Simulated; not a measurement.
BH5S: several calculations on one system

### Relaxation

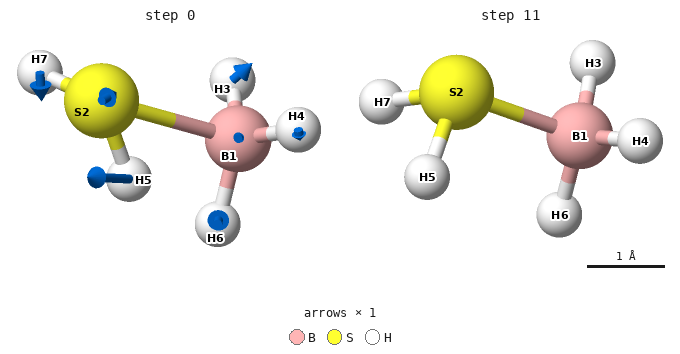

The structure of BH$_{5}$S (started from a transition state, displaced along its imaginary mode) before (left) and after (right) a relaxation, at one scale. The blue arrows give the displacements, at their true length.

A ball-and-stick model, seen from a free direction.

These are results of RKS PBE0-D4/def2-TZVP, not measurements.

Input
```yaml
crystal:
  periodic: [false, false, false]
  atoms:
    - {symbol: B, position_ang: [-0.271292, -0.745094, -0.163946]}
    - {symbol: S, position_ang: [0.965599, 1.071177, -0.090263]}
    - {symbol: H, position_ang: [-1.210384, -0.386221, -0.819162]}
    - {symbol: H, position_ang: [0.597748, -1.477667, -0.582612]}
    - {symbol: H, position_ang: [0.428177, 0.405079, 0.781564]}
    - {symbol: H, position_ang: [-0.483813, -0.858721, 0.993379]}
    - {symbol: H, position_ang: [-0.026135, 1.991548, -0.118961]}
basis:
  gaussian: {orbitals: def2-TZVP}
hamiltonian: {xc: pbe0, dispersion: d4}
relax: {f_tol: 0.005, max_steps: 200}
```

Launched with:
```bash
dft run in.yaml --threads 2 --pin off --events-out ev --progress --plain --max-ram 4352MiB
```

Q: Summarise the run.

A: The energy falls by 1.015 eV in 11 geometry steps. The largest force component goes from 4.3 to 0.0036 eV/Å. The atom that moves furthest after the best rigid fit is H5 (1.08 Å). By element the largest moves are H 1.08 Å, S 0.36 Å, B 0.10 Å. Among the contacts that change: B1–S2 2.199 → 1.975 Å, S2–H5 1.222 → 1.346 Å, B1–H6 1.182 → 1.203 Å, B1–H3 1.200 → 1.207 Å. Among the angles between lasting bonds that change: B1–S2–H5 47.6° → 103.7°, H3–B1–H4 123.6° → 113.6°, S2–B1–H6 98.5° → 107.0°. Among other motions, torsion angles change about B1–S2 by about 40°. The run took 15 s on 2 threads of Arm Neoverse V1, with other jobs on the host.

### Relaxation

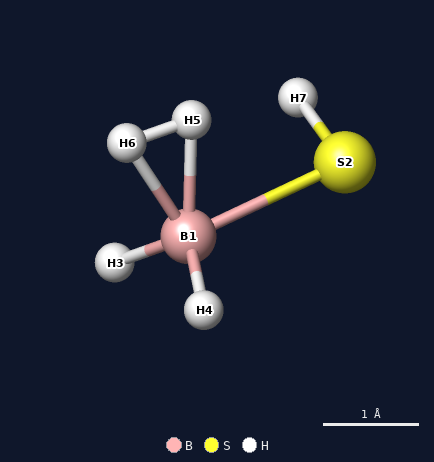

BH₅S (started from a transition state, displaced along its imaginary mode), before the relaxation. A ball-and-stick model, seen from a free direction.

These are results of an electronic-structure code, RKS PBE0-D4/def2-TZVP, not measurements.

The input:
```yaml
crystal:
  periodic: [false, false, false]
  atoms:
    - {symbol: B, position_ang: [-0.084935, -0.471588, -0.274616]}
    - {symbol: S, position_ang: [0.988194, 1.091991, -0.300687]}
    - {symbol: H, position_ang: [-1.191895, -0.376068, -0.750701]}
    - {symbol: H, position_ang: [0.572256, -1.451581, -0.512958]}
    - {symbol: H, position_ang: [0.082079, -0.060249, 0.935470]}
    - {symbol: H, position_ang: [-0.346123, -0.692377, 1.032973]}
    - {symbol: H, position_ang: [-0.019677, 1.959972, -0.129481]}
basis:
  gaussian: {orbitals: def2-TZVP}
hamiltonian: {xc: pbe0, dispersion: d4}
relax: {f_tol: 0.005, max_steps: 200}
```

Run as
```bash
dft run in.yaml --threads 2 --pin off --events-out ev --progress --plain --max-ram 4352MiB
```

### Predict the outcome.

Over 28 accepted moves (32 points after the start) the energy falls by 70.0 kJ/mol. Largest force component: 1.9 eV/Å at the start, 0.0022 eV/Å at the end. The line search rejected the trial steps at points 3, 9, 16, 20 of the run, counted from 0. The forces were under the threshold at step 27 (counted from 0), but the run went on from there. The atom that moves furthest after the best rigid fit is H5 (1.37 Å). By element the largest moves are H 1.37 Å, B 0.71 Å, S 0.48 Å. Some distances before and after: B1–H6 1.352 → 3.306 Å, B1–H5 1.289 → 3.107 Å, S2–H5 1.917 → 3.668 Å, B1–S2 1.897 → 1.766 Å. Bonds break, among them: B1–H5 (1.29 → 3.11 Å), B1–H6 (1.35 → 3.31 Å). Among the angles between lasting bonds that change: S2–B1–H3 116.6° → 121.4°, S2–B1–H4 111.1° → 115.8°, H3–B1–H4 119.1° → 122.7°. The run took 36 s on 2 threads of Arm Neoverse V1 (shared host).

Step by step:

| step | E − E(0), kJ/mol | largest force component, eV/Å | note |
| --- | --- | --- | --- |
| 0 | 0.00 | 1.9227 |  |
| 1 | -19.40 | 0.8677 |  |
| 2 | -25.01 | 0.5124 |  |
| 3 | -20.23 | 1.0141 | rejected |
| 4 | -30.08 | 0.3497 |  |
| 5 | -34.58 | 0.3213 |  |
| 6 | -39.55 | 0.3955 |  |
| 7 | -44.88 | 1.1498 |  |
| 8 | -54.22 | 1.3390 |  |
| 9 | -21.11 | 2.0133 | rejected |
| 10 | -61.34 | 0.4309 |  |
| 11 | -64.11 | 0.2694 |  |
| 12 | -66.52 | 0.3657 |  |
| 13 | -68.93 | 0.2259 |  |
| 15 | -69.77 | 0.0379 |  |
| 16 | -69.76 | 0.0404 | rejected |
| 17 | -69.81 | 0.0153 |  |
| 18 | -69.87 | 0.1072 |  |
| 19 | -69.90 | 0.0433 |  |
| 20 | -69.88 | 0.0843 | rejected |
| 22 | -69.93 | 0.0534 |  |
| 23 | -69.94 | 0.0386 |  |
| 24 | -69.96 | 0.0317 |  |
| 25 | -69.96 | 0.0762 |  |
| 26 | -69.97 | 0.0255 |  |
| 27 | -69.98 | 0.0010 |  |
| 29 | -69.98 | 0.0192 |  |
| 30 | -69.98 | 0.0153 |  |
| 31 | -69.98 | 0.0031 |  |
| 32 | -69.98 | 0.0022 |  |

The structure at the end:

```xyz
7

B     0.0714   -0.2017   -0.9095
S     1.0409    1.2650   -0.7470
H    -1.1159   -0.1567   -0.9790
H     0.6809   -1.2248   -0.9490
H    -0.1119   -0.6549    2.1586
H    -0.6184   -1.2034    2.1643
H     0.0529    2.1767   -0.7383
```

The end point in the same view:

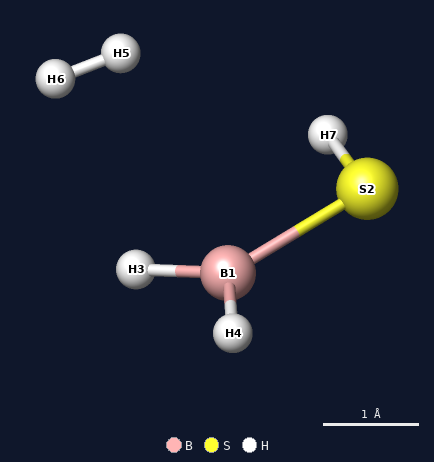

### Reaction

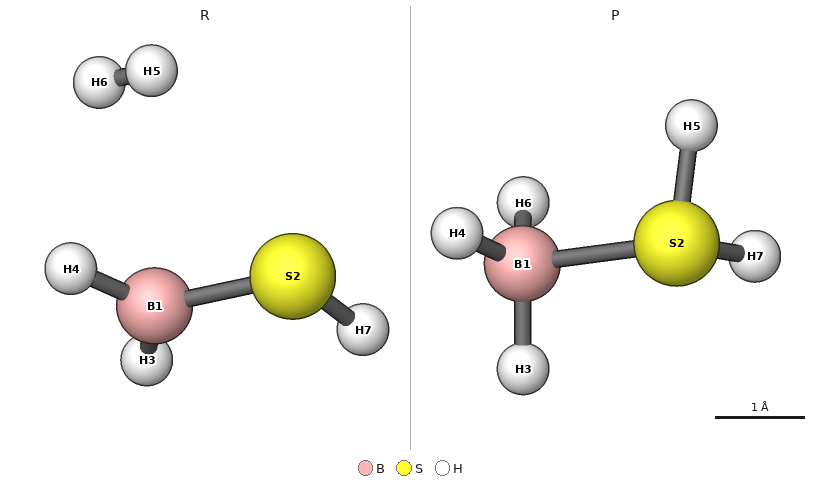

Reactant (R) and product (P) of one elementary step of BH5S. The picture is a ball-and-stick view, seen at a tilt.

Stationary points at PBE0-D4/def2-TZVP, single-point energies with CCSD(T)/CBS, SPW92 (LDA), CCSD(T), CAM-B3LYP-D4, r2SCAN-D4, wB97M-V (def2-TZVPP where no basis is named). The energies are electronic, without zero-point or thermal terms, and both ends are the minima reached downhill from the saddle, with any fragments still in contact. CCSD(T)/CBS stands for a frozen-core estimate: MP2 correlation extrapolated from def2-TZVPP and def2-QZVPP, CCSD(T) minus MP2 from the smaller set.

R:
```xyz
7

B     0.0563   -0.2135   -0.9079
S     1.0244    1.2578   -0.7814
H    -1.1321   -0.1725   -0.9575
H     0.6679   -1.2354   -0.9444
H    -0.0729   -0.6267    2.1686
H    -0.5777   -1.1764    2.1902
H     0.0341    2.1669   -0.7676
```

P:
```xyz
7

B    -0.3747   -0.7416   -0.2164
S     0.6898    0.9224   -0.2260
H    -1.1038   -0.5370   -1.1568
H     0.4899   -1.5536   -0.4418
H     1.3679    0.8736    0.9358
H    -0.9038   -0.8132    0.8611
H    -0.1654    1.8495    0.2442
```

What is the transition state like, and how high is the barrier?

Answer. Counted by bonded pieces, R holds BH₃S + H₂ and P holds BH₅S. From R over the saddle to P, bonds form: B1–H6 (3.31 → 1.27 → 1.20 Å), S2–H5 (3.67 → 1.57 → 1.35 Å). A bond breaks: H5–H6 (0.75 → 1.17 → 2.83 Å). The saddle has one imaginary mode, 736i cm⁻¹. With CCSD(T)/CBS the barrier is 25.0 kcal/mol from R and 18.7 kcal/mol from P, and P lies 6.3 kcal/mol above R.

```csv
level,barrier from R (kcal/mol),barrier from P (kcal/mol),P less R (kcal/mol)
CCSD(T)/CBS,25.0,18.7,6.3
SPW92 (LDA),6.4,11.2,−4.8
CCSD(T),25.4,19.3,6.1
CAM-B3LYP-D4,23.9,19.3,4.6
r2SCAN-D4,18.9,15.1,3.8
wB97M-V,23.4,18.6,4.8
```

Against CCSD(T)/CBS, CCSD(T) comes closest on the barrier from R (+0.4 kcal/mol) and SPW92 (LDA) misses most (−18.6 kcal/mol).

Saddle geometry:

```xyz
7

B    -0.1781   -0.6083   -0.2193
S     0.9769    1.0816   -0.1955
H    -1.2011   -0.3811   -0.7849
H     0.5850   -1.4646   -0.5478
H     0.2551    0.1724    0.8585
H    -0.4150   -0.7755    1.0132
H    -0.0229    1.9758   -0.1242
```

The saddle point in the same view, with dashed sticks for the bonds that form or break:

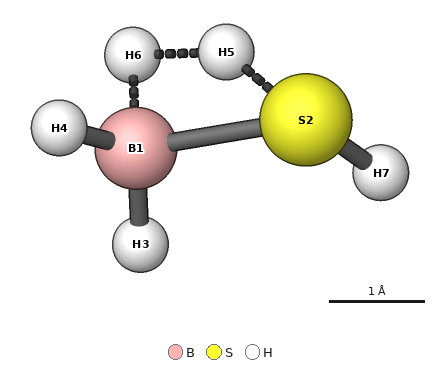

Limits of the set-up: the start holds two separate molecules, 3.1 Å apart at their closest, whose relative position is a soft coordinate.

### Path

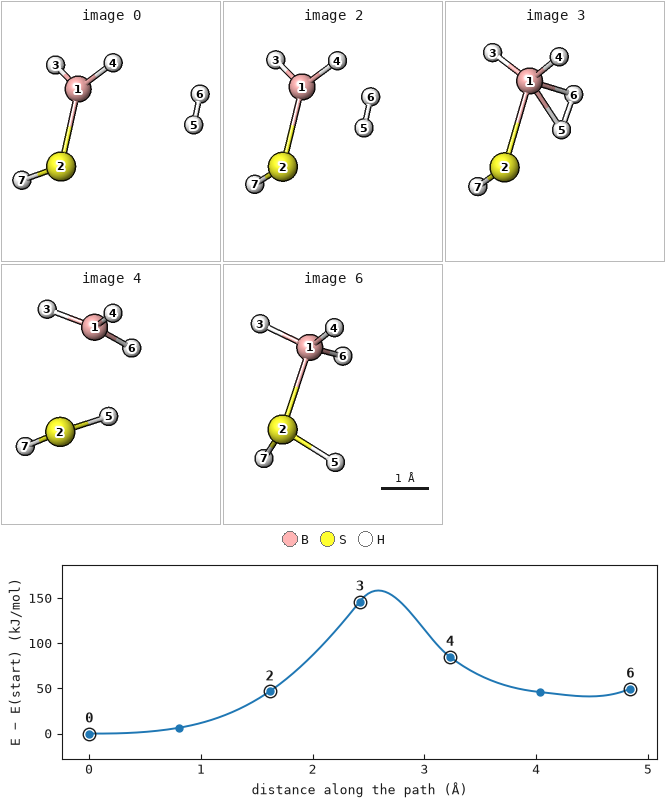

NEB run on BH₅S, made up of BH₃S and H2. Images are numbered from 0 (start) to 6 (end). Style: ball-and-stick. Shown from a free direction.

Level of theory: RHF/def2-TZVP.

Input
```yaml
crystal:
  periodic: [false, false, false]
  atoms:
    - {symbol: B, position_ang: [0.100098, -0.161750, -0.914767]}
    - {symbol: S, position_ang: [1.058470, 1.298993, -0.658810]}
    - {symbol: H, position_ang: [-1.084663, -0.116773, -1.018935]}
    - {symbol: H, position_ang: [0.714497, -1.180575, -0.979824]}
    - {symbol: H, position_ang: [-0.175659, -0.748582, 2.123574]}
    - {symbol: H, position_ang: [-0.679998, -1.298098, 2.089797]}
    - {symbol: H, position_ang: [0.067154, 2.206885, -0.641035]}
basis:
  gaussian: {orbitals: def2-TZVP}
hamiltonian: {xc: hf}
neb:
  images: 5
  climbing: false
  max_iterations: 60
  initial_path: linear
  final_atoms:
    - {symbol: B, position_ang: [-0.345679, -0.749565, -0.236240]}
    - {symbol: S, position_ang: [0.667537, 0.945594, -0.194646]}
    - {symbol: H, position_ang: [-1.053709, -0.554583, -1.194631]}
    - {symbol: H, position_ang: [0.549265, -1.532234, -0.446689]}
    - {symbol: H, position_ang: [1.313613, 0.901850, 0.985441]}
    - {symbol: H, position_ang: [-0.902712, -0.851287, 0.824654]}
    - {symbol: H, position_ang: [-0.228415, 1.840328, 0.262110]}
```

Run as
```bash
dft run in.yaml --threads 2 --pin off --events-out ev --progress --plain --max-ram 4352MiB
```

> What happens along the path, and what is the barrier?

Breaking: H5–H6 (0.75 → 0.89 at the top → 2.83 Å). Forming: B1–H6 (3.31 → 1.35 at the top → 1.20 Å), S2–H5 (3.67 → 1.85 at the top → 1.35 Å). The energy climbs by 146.2 kJ/mol to image 3 and then falls by 96.5 kJ/mol, so the end point sits at +49.6 kJ/mol. The band converged in 13 iterations. The largest component of the band force went from 5.4 to 0.049 eV/Å. No image climbed, so unless symmetry puts the highest image on the saddle point, the true maximum along this path can be higher. The largest force component is 0.71 eV/Å at the start and 0.99 eV/Å at the end; unless such forces sit on atoms held in place, that end is no minimum, and the barrier measured from it can be far off.

Limits of the set-up: the start holds two separate molecules, 3.1 Å apart at their closest, whose relative position is a soft coordinate and is computed without a dispersion correction; Hartree-Fock leaves out electron correlation.
